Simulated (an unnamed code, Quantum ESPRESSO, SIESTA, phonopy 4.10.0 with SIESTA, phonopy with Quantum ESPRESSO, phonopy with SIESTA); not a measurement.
# K3Ti (Fm-3m): modes at Γ in several programs, part 2 of 2

Is this structure of K3Ti (Fm-3m) stable at the zone centre, and do the programs agree?

Quantum ESPRESSO 7.5; DFT PBE, scalar-relativistic, plane waves, JTH PAW pseudopotentials (first level; the others are named where they enter).

So far, highest optical zone-centre mode (no LO-TO term) (cm⁻¹): step 5 (force constants by phonopy, Quantum ESPRESSO PBE (own cell)) 99.9.

The structure was built from a prototype and need not be the compound's stable phase.

**7. Displaced cells, SIESTA PBE DZP (own cell)**

Level of this step: DFT PBE, numerical atomic orbitals (DZP), PseudoDojo norm-conserving pseudopotentials converted to PSML (SIESTA).

forces.py reads:

```python
import os
import numpy as np
from ase.io import read, write
from ase.units import Rydberg
from ase.calculators.siesta import Siesta
from ase.calculators.siesta.parameters import Species
from glob import glob

def calculator(label):
    return Siesta(label='siesta', directory=label, command='mpirun -n 4 siesta < PREFIX.fdf > PREFIX.out', xc='PBE', basis_set='DZP',
                  energy_shift=0.02 * Rydberg, mesh_cutoff=800 * Rydberg, spin='non-polarized', pseudo_path=os.path.abspath('pseudo'), symlink_pseudos=True,
                  species=[Species(symbol=e, basis_set='DZP', pseudopotential=e + '.psml') for e in ['Ti', 'K']],
                  fdf_arguments={'kgrid.MonkhorstPack': ['8 0 0 0.0', '0 8 0 0.0', '0 0 8 0.0'], 'SCF.DM.Tolerance': 1e-6, 'MaxSCFIterations': 200, 'SCF.MustConverge': True,
                                 'ElectronicTemperature': '0.1 eV', 'SCF.Mixer.Weight': 0.2, 'SCF.Mixer.History': 8, 'Diag.ParallelOverK': True,
                                 'Grid.CellSampling': ['0.5 0.5 0.0', '0.5 0.0 0.5', '0.0 0.5 0.5']})

forces = []
for name in sorted(glob('POSCAR-*')):
    atoms = read(name, format='vasp')
    atoms.calc = calculator(name.replace('POSCAR', 'disp'))
    forces.append(atoms.get_forces())
    print(name, 'energy', round(atoms.get_potential_energy(), 6), 'eV  largest force', round(float(abs(forces[-1]).max()), 5), 'eV/A', flush=True)
np.save('forces.npy', np.array(forces))
```

POSCAR reads:

```
Ti K 
 1.0000000000000000
    -4.6957264999999984    0.0000000000000000    4.6957264999999984
     0.0000000000000000    4.6957264999999984    4.6957264999999984
    -4.6957264999999984    4.6957264999999984    0.0000000000000000
 Ti  K  
   1   3
Direct
 -0.0000000000000000  0.0000000000000000 -0.0000000000000000
  0.5000000000000000  0.5000000000000000  0.5000000000000000
  0.7500000000000000  0.7500000000000000  0.7500000000000000
  0.2500000000000000  0.2500000000000000  0.2500000000000000
```

displace.py reads:

```python
import phonopy
from phonopy.interface.calculator import read_crystal_structure, write_supercells_with_displacements

cell, info = read_crystal_structure('POSCAR', interface_mode='vasp')
ph = phonopy.Phonopy(cell, supercell_matrix=[1, 1, 1], primitive_matrix='P')
ph.generate_displacements(distance=0.01)
write_supercells_with_displacements('vasp', ph.supercell, ph.supercells_with_displacements)
ph.save('phonopy_disp.yaml')
print(len(ph.supercells_with_displacements), 'displaced supercells of', len(ph.supercell), 'atoms')
```

Started as:

```console
> python displace.py
> python forces.py
```

Log:

```text
POSCAR-001 energy -4058.310093 eV  largest force 0.00948 eV/A
POSCAR-002 energy -4058.310121 eV  largest force 0.00583 eV/A
POSCAR-003 energy -4058.310096 eV  largest force 0.00974 eV/A
```

Numbers from this step:

```yaml
net_force_left_over_by_displaced_cell: 4.50e-4, 1.20e-4, 2.00e-5 eV/Å
```

The largest force components lie between 0.0058 and 0.0097 eV/Å.

**8. From forces to phonons, SIESTA PBE DZP (own cell)**

phonons.py reads:

```python
import numpy as np
import phonopy

ph = phonopy.load('phonopy_disp.yaml', produce_fc=False, is_nac=False)
f = np.load('forces.npy')
ph.forces = f - f.mean(axis=1, keepdims=True)
ph.produce_force_constants()
ph.symmetrize_force_constants()
ph.run_qpoints([[0, 0, 0]])
print('THz', np.round(ph.qpoints.frequencies[0], 3))
ph.set_irreps([0, 0, 0], degeneracy_tolerance=0.05)
ph.show_irreps()
```

Started as:

```console
> python phonons.py
```

Log:

```text
THz [-0.     0.     0.     2.409  2.409  2.409  3.265  3.265  3.265  3.566
  3.566  3.566]

-------------------------------
  Irreducible representations
-------------------------------
q-point: [0. 0. 0.]
Point group: m-3m
Point group at q-point: m-3m

Original rotation matrices:

     1         2         3         4         5         6
 --------  --------  --------  --------  --------  --------
  1  0  0  -1  0  0   1  1  1  -1 -1 -1   0  1  0   0 -1  0
  0  1  0   0 -1  0   0  0 -1   0  0  1   1  0  0  -1  0  0
  0  0  1   0  0 -1  -1  0  0   1  0  0  -1 -1 -1   1  1  1

     7         8         9        10        11        12
 --------  --------  --------  --------  --------  --------
  0  0 -1   0  0  1   0  0  1   0  0 -1  -1  0  0   1  0  0
  1  1  1  -1 -1 -1  -1 -1 -1   1  1  1   0 -1  0   0  1  0
  0 -1  0   0  1  0   1  0  0  -1  0  0   1  1  1  -1 -1 -1

    13        14        15        16        17        18
 --------  --------  --------  --------  --------  --------
 -1 -1 -1   1  1  1   0 -1  0   0  1  0   0  0  1   0  0 -1
  0  0  1   0  0 -1  -1  0  0   1  0  0   0  1  0   0 -1  0
  0  1  0   0 -1  0   0  0 -1   0  0  1  -1 -1 -1   1  1  1

    19        20        21        22        23        24
 --------  --------  --------  --------  --------  --------
 -1  0  0   1  0  0  -1 -1 -1   1  1  1   0 -1  0   0  1  0
  0  0 -1   0  0  1   1  0  0  -1  0  0   1  1  1  -1 -1 -1
  0 -1  0   0  1  0   0  0  1   0  0 -1  -1  0  0   1  0  0

    25        26        27        28        29        30
 --------  --------  --------  --------  --------  --------
  1  0  0  -1  0  0   1  1  1  -1 -1 -1   0  1  0   0 -1  0
 -1 -1 -1   1  1  1   0 -1  0   0  1  0   0  0  1   0  0 -1
  0  1  0   0 -1  0   0  0 -1   0  0  1   1  0  0  -1  0  0

    31        32        33        34        35        36
 --------  --------  --------  --------  --------  --------
  0  0 -1   0  0  1  -1 -1 -1   1  1  1   0 -1  0   0  1  0
[...]
37        38        39        40        41        42
 --------  --------  --------  --------  --------  --------
[...]
43        44        45        46        47        48
 --------  --------  --------  --------  --------  --------
[...]
Transformation matrix:

-0.500  0.000 -0.500
 0.000  0.500  0.500
 0.500  0.500  0.000

Rotation matrices after transformation matrix:

     E         i        C4        S4       C4^2       sgh
 --------  --------  --------  --------  --------  --------
[...]
C4        S4       C4^2       sgh       C2        sgd
 --------  --------  --------  --------  --------  --------
[...]
C4^2       sgh       C2        sgd       C3        S6
 --------  --------  --------  --------  --------  --------
[...]
C2        sgd       C3        S6        C4        S4
 --------  --------  --------  --------  --------  --------
[...]
C3        S6        C2        sgd       C3        S6
 --------  --------  --------  --------  --------  --------
[...]
C4        S4        C3        S6        C4        S4
 --------  --------  --------  --------  --------  --------
[...]
0  1  0   0 -1  0   0  0  1   0  0 -1   0  0  1   0  0 -1
  1  0  0  -1  0  0   1  0  0  -1  0  0   0 -1  0   0  1  0

    C3        S6        C2        sgd       C3        S6
 --------  --------  --------  --------  --------  --------
  0 -1  0   0  1  0  -1  0  0   1  0  0   0 -1  0   0  1  0
  0  0  1   0  0 -1   0  0  1   0  0 -1   0  0 -1   0  0  1
 -1  0  0   1  0  0   0  1  0   0 -1  0   1  0  0  -1  0  0

    C2        sgd       C3        S6        C4        S4
 --------  --------  --------  --------  --------  --------
 -1  0  0   1  0  0   0  1  0   0 -1  0   1  0  0  -1  0  0
  0  0 -1   0  0  1   0  0 -1   0  0  1   0  0 -1   0  0  1
  0 -1  0   0  1  0  -1  0  0   1  0  0   0  1  0   0 -1  0

Character table:

  1 (  -0.000): T1u
    ( 3,   0.0) ( 3, 180.0) ( 1,   0.0) ( 1, 180.0) ( 1, 180.0) ( 1,   0.0)
    ( 1,   0.0) ( 1, 180.0) ( 1, 180.0) ( 1,   0.0) ( 1, 180.0) ( 1,   0.0)
    ( 1, 180.0) ( 1,   0.0) ( 1, 180.0) ( 1,   0.0) ( 0,   0.0) ( 0,   0.0)
    ( 1, 180.0) ( 1,   0.0) ( 0,   0.0) ( 0,   0.0) ( 1,   0.0) ( 1, 180.0)
    ( 0,   0.0) ( 0,   0.0) ( 1, 180.0) ( 1,   0.0) ( 0,   0.0) ( 0,   0.0)
    ( 1,   0.0) ( 1, 180.0) ( 0,   0.0) ( 0,   0.0) ( 1,   0.0) ( 1, 180.0)
    ( 0,   0.0) ( 0,   0.0) ( 1, 180.0) ( 1,   0.0) ( 0,   0.0) ( 0,   0.0)
    ( 1, 180.0) ( 1,   0.0) ( 0,   0.0) ( 0,   0.0) ( 1,   0.0) ( 1, 180.0)

  4 (   2.409): T1u
    ( 3,   0.0) ( 3, 180.0) ( 1,   0.0) ( 1, 180.0) ( 1, 180.0) ( 1,   0.0)
    ( 1,   0.0) ( 1, 180.0) ( 1, 180.0) ( 1,   0.0) ( 1, 180.0) ( 1,   0.0)
    ( 1, 180.0) ( 1,   0.0) ( 1, 180.0) ( 1,   0.0) ( 0,   0.0) ( 0,   0.0)
    ( 1, 180.0) ( 1,   0.0) ( 0,   0.0) ( 0,   0.0) ( 1,   0.0) ( 1, 180.0)
    ( 0,   0.0) ( 0,   0.0) ( 1, 180.0) ( 1,   0.0) ( 0,   0.0) ( 0,   0.0)
    ( 1,   0.0) ( 1, 180.0) ( 0,   0.0) ( 0,   0.0) ( 1,   0.0) ( 1, 180.0)
    ( 0,   0.0) ( 0,   0.0) ( 1, 180.0) ( 1,   0.0) ( 0,   0.0) ( 0,   0.0)
    ( 1, 180.0) ( 1,   0.0) ( 0,   0.0) ( 0,   0.0) ( 1,   0.0) ( 1, 180.0)

  7 (   3.265): T2g
[...]
10 (   3.566): T1u
    ( 3,   0.0) ( 3, 180.0) ( 1,   0.0) ( 1, 180.0) ( 1, 180.0) ( 1,   0.0)
    ( 1,   0.0) ( 1, 180.0) ( 1, 180.0) ( 1,   0.0) ( 1, 180.0) ( 1,   0.0)
    ( 1, 180.0) ( 1,   0.0) ( 1, 180.0) ( 1,   0.0) ( 0,   0.0) ( 0,   0.0)
    ( 1, 180.0) ( 1,   0.0) ( 0,   0.0) ( 0,   0.0) ( 1,   0.0) ( 1, 180.0)
    ( 0,   0.0) ( 0,   0.0) ( 1, 180.0) ( 1,   0.0) ( 0,   0.0) ( 0,   0.0)
    ( 1,   0.0) ( 1, 180.0) ( 0,   0.0) ( 0,   0.0) ( 1,   0.0) ( 1, 180.0)
    ( 0,   0.0) ( 0,   0.0) ( 1, 180.0) ( 1,   0.0) ( 0,   0.0) ( 0,   0.0)
    ( 1, 180.0) ( 1,   0.0) ( 0,   0.0) ( 0,   0.0) ( 1,   0.0) ( 1, 180.0)
```

Worked out from the results:

| Quantity | Value |
| --- | --- |
| highest optical zone-centre mode (no LO-TO term) | 119.0 cm⁻¹ |
| lowest optical zone-centre mode | 80.37 cm⁻¹ |

No LO-TO term; unit eigenvectors of the mass-weighted matrix. Modes at Γ, with each element's share of the kinetic energy:

```tsv
mode	frequency (cm⁻¹)	symmetry	Ti %	K %
1	0.0	T1u	29	71
2	0.0	T1u	29	71
3	0.0	T1u	29	71
4	80.4	T1u	34	66
5	80.4	T1u	34	66
6	80.4	T1u	34	66
7	108.9	T2g	0	100
8	108.9	T2g	0	100
9	108.9	T2g	0	100
10	119.0	T1u	37	63
11	119.0	T1u	37	63
12	119.0	T1u	37	63
```

The highest optical mode goes from 100 cm⁻¹ in the first level to 119 cm⁻¹, in a cell 2.4 % larger, far more than the cell should explain.

**9. The two compared: Quantum ESPRESSO PBE JTH PAW 40 (own cell) and SIESTA PBE DZP (own cell)**

Both runs label their modes, so like is set beside like.

The SIESTA run has an energy shift of 0.02 Ry.

Worked out from the results:

```
root-mean-square difference : 18 cm⁻¹
largest difference          : 20.71 cm⁻¹
```

Optical modes, paired by symmetry label. Frequencies side by side, by row:

```tsv
q (reciprocal lattice)	mode	Quantum ESPRESSO PBE JTH PAW 40 (own cell) (cm⁻¹)	SIESTA PBE DZP (own cell) (cm⁻¹)
0 0 0	4	66.92	80.37
0 0 0	5	66.92	80.37
0 0 0	6	66.92	80.37
0 0 0	7	88.2	108.9
0 0 0	8	88.2	108.9
0 0 0	9	88.2	108.9
0 0 0	10	99.92	119
0 0 0	11	99.92	119
0 0 0	12	99.92	119
```

The largest difference on the solved modes is 20.7 cm⁻¹, 21 % of the first level's highest frequency, on a mode that goes from 88 to 109 cm⁻¹. With one functional a miss of this size is no scatter between programs: it points to the atomic-orbital basis or the pseudopotentials of the second run.

**10. Forces on displaced atoms, SIESTA PBE SZP**

Strictly confined atomic orbitals (SZP) keep the basis small; forces then carry an error of the basis and a ripple from the real-space grid.

This step: DFT PBE, numerical atomic orbitals (SZP), PseudoDojo norm-conserving pseudopotentials converted to PSML (SIESTA 5.4.2).

Changes to forces.py since step 7:

```diff
@@ -9,5 +9,5 @@
 def calculator(label):
-    return Siesta(label='siesta', directory=label, command='mpirun -n 4 siesta < PREFIX.fdf > PREFIX.out', xc='PBE', basis_set='DZP',
-                  energy_shift=0.02 * Rydberg, mesh_cutoff=800 * Rydberg, spin='non-polarized', pseudo_path=os.path.abspath('pseudo'), symlink_pseudos=True,
-                  species=[Species(symbol=e, basis_set='DZP', pseudopotential=e + '.psml') for e in ['Ti', 'K']],
+    return Siesta(label='siesta', directory=label, command='mpirun -n 4 siesta < PREFIX.fdf > PREFIX.out', xc='PBE', basis_set='SZP',
+                  energy_shift=0.002 * Rydberg, mesh_cutoff=800 * Rydberg, spin='non-polarized', pseudo_path=os.path.abspath('pseudo'), symlink_pseudos=True,
+                  species=[Species(symbol=e, basis_set='SZP', pseudopotential=e + '.psml') for e in ['Ti', 'K']],
                   fdf_arguments={'kgrid.MonkhorstPack': ['8 0 0 0.0', '0 8 0 0.0', '0 0 8 0.0'], 'SCF.DM.Tolerance': 1e-6, 'MaxSCFIterations': 200, 'SCF.MustConverge': True,
```

POSCAR reads:

```
Ti K 
 1.0000000000000000
    -4.6594225000000016    0.0000000000000000    4.6594224999999998
     0.0000000000000000    4.6594225000000016    4.6594224999999989
    -4.6594225000000016    4.6594225000000025    0.0000000000000000
 Ti  K  
   1   3
Direct
 -0.0000000000000000  0.0000000000000000 -0.0000000000000000
  0.5000000000000000  0.4999999999999999  0.5000000000000000
  0.7499999999999999  0.7499999999999999  0.7500000000000001
  0.2500000000000000  0.2500000000000000  0.2500000000000000
```

displace.py is that of step 7.

Started as:

```console
> python displace.py
> python forces.py
```

Log:

```text
POSCAR-001 energy -4063.036669 eV  largest force 0.00715 eV/A
POSCAR-002 energy -4063.036679 eV  largest force 0.0062 eV/A
POSCAR-003 energy -4063.036668 eV  largest force 0.00753 eV/A
```

Numbers from this step:

| Item | Value |
| --- | --- |
| net force left over, by displaced cell | 4.00e-5, 2.00e-5, 2.00e-5 eV/Å |

The largest force components lie between 0.0062 and 0.0075 eV/Å.

**11. From forces to phonons, SIESTA PBE SZP**

phonons.py is that of step 8.

Started as:

```console
> python phonons.py
```

Log:

```text
THz [-0.     0.     0.     2.429  2.429  2.429  2.833  2.833  2.833  3.166
  3.166  3.166]

-------------------------------
  Irreducible representations
-------------------------------
q-point: [0. 0. 0.]
Point group: m-3m
Point group at q-point: m-3m

Original rotation matrices:

     1         2         3         4         5         6
 --------  --------  --------  --------  --------  --------
  1  0  0  -1  0  0   1  1  1  -1 -1 -1   0  1  0   0 -1  0
  0  1  0   0 -1  0   0  0 -1   0  0  1   1  0  0  -1  0  0
  0  0  1   0  0 -1  -1  0  0   1  0  0  -1 -1 -1   1  1  1

     7         8         9        10        11        12
 --------  --------  --------  --------  --------  --------
[...]
13        14        15        16        17        18
 --------  --------  --------  --------  --------  --------
[...]
37        38        39        40        41        42
[...]
43        44        45        46        47        48
[...]
Transformation matrix:

-0.500  0.000 -0.500
 0.000  0.500  0.500
 0.500  0.500  0.000
[...]
C4^2       sgh       C2        sgd       C3        S6
[...]
C2        sgd       C3        S6        C4        S4
[...]
C3        S6        C2        sgd       C3        S6
[...]
C4        S4        C3        S6        C4        S4
[...]
C3        S6        C2        sgd       C3        S6
 --------  --------  --------  --------  --------  --------
[...]
C2        sgd       C3        S6        C4        S4
 --------  --------  --------  --------  --------  --------
[...]
0  0 -1   0  0  1   0  0 -1   0  0  1   0  0 -1   0  0  1
  0 -1  0   0  1  0  -1  0  0   1  0  0   0  1  0   0 -1  0

Character table:

  1 (   0.000): T1u
    ( 3,   0.0) ( 3, 180.0) ( 1,   0.0) ( 1, 180.0) ( 1, 180.0) ( 1,   0.0)
    ( 1,   0.0) ( 1, 180.0) ( 1, 180.0) ( 1,   0.0) ( 1, 180.0) ( 1,   0.0)
    ( 1, 180.0) ( 1,   0.0) ( 1, 180.0) ( 1,   0.0) ( 0,   0.0) ( 0,   0.0)
[...]
4 (   2.429): T1u
[...]
7 (   2.833): T2g
[...]
10 (   3.166): T1u
[...]
( 0,   0.0) ( 0,   0.0) ( 1, 180.0) ( 1,   0.0) ( 0,   0.0) ( 0,   0.0)
    ( 1, 180.0) ( 1,   0.0) ( 0,   0.0) ( 0,   0.0) ( 1,   0.0) ( 1, 180.0)
```

Worked out from the results:

```
highest optical zone-centre mode (no LO-TO term) : 105.6 cm⁻¹
lowest optical zone-centre mode                  : 81.03 cm⁻¹
```

No LO-TO term; unit eigenvectors of the mass-weighted matrix. Modes at Γ, with each element's share of the kinetic energy:

```tsv
mode	frequency (cm⁻¹)	symmetry	Ti %	K %
1	0.0	T1u	29	71
2	0.0	T1u	29	71
3	0.0	T1u	29	71
4	81.0	T1u	47	53
5	81.0	T1u	47	53
6	81.0	T1u	47	53
7	94.5	T2g	0	100
8	94.5	T2g	0	100
9	94.5	T2g	0	100
10	105.6	T1u	24	76
11	105.6	T1u	24	76
12	105.6	T1u	24	76
```

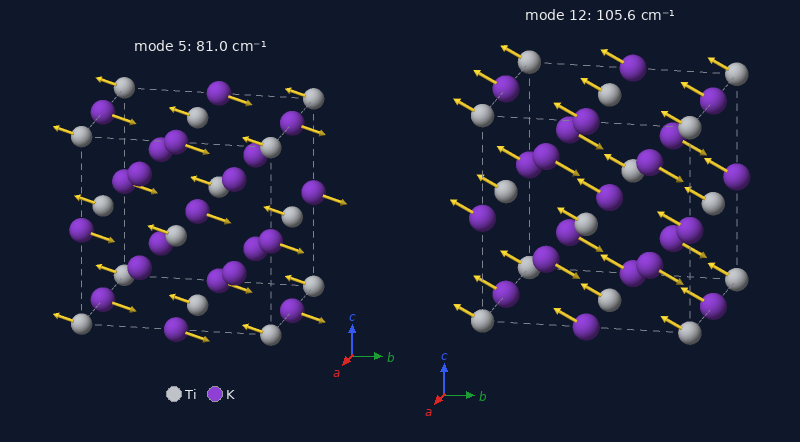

Displacement patterns of modes 5 and 12 at Γ; arrows are exaggerated. Some periodic images of atoms are drawn too.

The highest optical mode goes from 100 cm⁻¹ in the first level to 106 cm⁻¹ in the same cell.

**12. Side by side: Quantum ESPRESSO PBE JTH PAW 40 (own cell) and SIESTA PBE SZP**

The SIESTA run has an energy shift of 0.002 Ry.

Worked out from the results:

```yaml
root_mean_square_difference: 9.51 cm⁻¹
largest_difference: 14.11 cm⁻¹
```

Optical modes, paired by symmetry label. Frequencies side by side, by row:

```tsv
q (reciprocal lattice)	mode	Quantum ESPRESSO PBE JTH PAW 40 (own cell) (cm⁻¹)	SIESTA PBE SZP (cm⁻¹)
0 0 0	4	66.92	81.03
0 0 0	5	66.92	81.03
0 0 0	6	66.92	81.03
0 0 0	7	88.2	94.51
0 0 0	8	88.2	94.51
0 0 0	9	88.2	94.51
0 0 0	10	99.92	105.6
0 0 0	11	99.92	105.6
0 0 0	12	99.92	105.6
```

The largest difference on the solved modes is 14.1 cm⁻¹, 14 % of the first level's highest frequency, on a mode that goes from 67 to 81 cm⁻¹. With one functional a miss of this size is no scatter between programs: it points to the atomic-orbital basis or the pseudopotentials of the second run.

**13. The ladder**

Results are set side by side.

Optical modes at the zone centre, no LO-TO term. Levels:

```tsv
level	volume (Å³/atom)	highest (cm⁻¹)	median (cm⁻¹)	lowest optical (cm⁻¹)	imaginary modes
Quantum ESPRESSO PBE JTH PAW 40 (own cell)	50.58	99.9	88.2	66.9	0
SIESTA PBE DZP (own cell)	51.77	119	108.9	80.4	0
SIESTA PBE SZP	50.58	105.6	94.5	81	0
```

The highest mode spans 99.9 to 119.0 cm⁻¹ over the rows.

**14. Summary of results**

| Quantity | Value |
| --- | --- |
| space group after relaxation | Fm-3m |
| highest and lowest optical mode, Quantum ESPRESSO PBE JTH PAW 40 (own cell) | 100 and 67 cm⁻¹ |
| highest and lowest optical mode, SIESTA PBE DZP (own cell) | 119 and 80 cm⁻¹ |
| highest and lowest optical mode, SIESTA PBE SZP | 106 and 81 cm⁻¹ |
| highest optical zone-centre mode (no LO-TO term) (first level) | 99.9 cm⁻¹ |

In words: With Quantum ESPRESSO PBE the optical modes of K3Ti at the zone centre run from 67 to 100 cm⁻¹, so it is stable at Γ. In the first level's cell, SIESTA PBE SZP misses Quantum ESPRESSO PBE JTH PAW 40 by 9.5 % of its highest frequency (root mean square). Each in its own relaxed cell, SIESTA PBE DZP misses Quantum ESPRESSO PBE JTH PAW 40 by 18 % of its highest frequency (root mean square). SIESTA PBE DZP (own cell) and SIESTA PBE SZP stand 11 % apart by the same measure. No row of the table has an imaginary mode at the zone centre; other wavevectors were not solved. These are harmonic frequencies at zero temperature: anharmonic shifts and linewidths and thermal expansion are left out. In a metal the frequencies hang on the k mesh and the smearing, most of all near Kohn anomalies. The runs are without spin polarisation, although the cell has an odd electron count or an open d or f shell, so a magnetic state was not tested. The structure is a hypothetical one, built on a prototype. The electrons are smeared by 0.1 eV in the forces, which acts like an electron temperature; in a metal or semimetal, modes can move by several per cent with it and with the k mesh.

[Host names and launcher messages were left out of these logs when they were recorded.]

[Logs are printed without paths, hosts, clocks, repeated set-up lines and the standing remarks that a program may print on its own settings, such as how far it seeks lower states.]

[Hosts, paths, dates, database ids (printed as entryN), source tags and the programs' standing remarks are cut or masked in the printed files.]
